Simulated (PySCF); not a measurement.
# Excited-state calculation of C4H7NO2Si

System: C4H7NO2Si.
Method: TDA PBE0/def2-SVPD, vertical, gas phase, core orbitals frozen in the response (PySCF 2.14.0).

Some settings of this run were made unusual or wrong on purpose. The geometry was changed on purpose from one at this level: GFN2-xTB, altered.

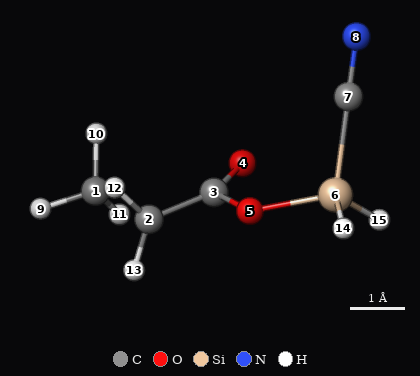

*The structure (ball-and-stick view, seen at a tilt; atoms are numbered from 1 in the order of the input). Sticks are drawn by distance; a stretched bond gets none, so the picture shows separate pieces.*

Input file:
```
{"job": {"kind": "uv", "xc": "PBE0", "basis": "def2-SVPD", "nstates": 1, "ntriplets": 5, "tda": true, "scf": {"max_cycle": 90}}, "charge": 0, "multiplicity": 1}
C     -2.550117     0.587672     0.166485
C     -1.155803    -0.796162    -0.068243
C     -0.111782     0.122017    -0.216660
O      0.149881     1.290564    -0.256666
O      0.831188    -0.817350    -0.363341
Si     2.442810    -0.506127    -0.569010
C      3.117040     0.243803     1.006215
N      3.536165     0.686125     1.975450
H     -3.528329     0.124266     0.263434
H     -2.348092     1.177683     1.056370
H     -2.560805     1.260197    -0.687116
H     -1.424161    -1.133756     0.857617
H     -1.691957    -1.109518    -0.879323
H      2.925234    -1.871558    -0.705218
H      2.686078     0.430785    -1.656075
```

The first line tells a small driver script what to run in PySCF; the rest is the geometry in Å.

Launched with:
```bash
OMP_NUM_THREADS=1 python <driver script> task.json out
```

Output:
```
final grid: 127776 points
cycle   1  E = -650.2042978688  dE =  1.131e+00  |g| = 9.258e-01  |ddm| = 5.736e+00
cycle   2  E = -649.8058525572  dE =  3.984e-01  |g| = 1.690e+00  |ddm| = 3.965e+00
cycle   3  E = -650.3606081578  dE = -5.548e-01  |g| = 2.963e-01  |ddm| = 2.749e+00
cycle   4  E = -650.3770849442  dE = -1.648e-02  |g| = 9.285e-02  |ddm| = 3.911e-01
cycle   5  E = -650.3786514744  dE = -1.567e-03  |g| = 2.963e-02  |ddm| = 1.444e-01
cycle   6  E = -650.3788473009  dE = -1.958e-04  |g| = 9.988e-03  |ddm| = 5.583e-02
cycle   7  E = -650.3788661694  dE = -1.887e-05  |g| = 3.447e-03  |ddm| = 1.333e-02
cycle   8  E = -650.3788683381  dE = -2.169e-06  |g| = 1.096e-03  |ddm| = 5.103e-03
cycle   9  E = -650.3788686273  dE = -2.892e-07  |g| = 3.230e-04  |ddm| = 2.045e-03
cycle  10  E = -650.3788686552  dE = -2.792e-08  |g| = 6.650e-05  |ddm| = 6.720e-04
cycle  11  E = -650.3788686562  dE = -1.042e-09  |g| = 2.999e-05  |ddm| = 1.994e-04
cycle  12  E = -650.3788686564  dE = -1.912e-10  |g| = 7.597e-06  |ddm| = 6.292e-05
converged SCF energy = -650.3788686564

Static polarisability (au): isotropic 86.436, principal 68.694 82.519 108.095

Singlet excitations
state   eV       nm        f      main configurations
  1   5.5134    224.9   0.00122   H->L+1 0.84

Triplet excitations (Tamm-Dancoff, eV): 4.8811 5.2413 5.5658 5.7962 6.0596
```

Outcome:

- outcome: converged
- total energy: −650.378869 hartree
- HOMO: −7.98 eV
- LUMO: −1.12 eV
- dipole moment: 4.49 D
- mean polarisability: 86.44 a.u.
- lowest singlet excitation: 5.51 eV
- hardware: 1 CPU thread, shared host
- wall time: 26 s
- peak memory: 0.92 GiB

Diagnosis:

Some settings of this run were drawn to be unusual or wrong. It converged; results that depend on the unusual settings are not reference values.

Hardware used: one thread of Arm Neoverse V2. The machine was shared with other jobs.
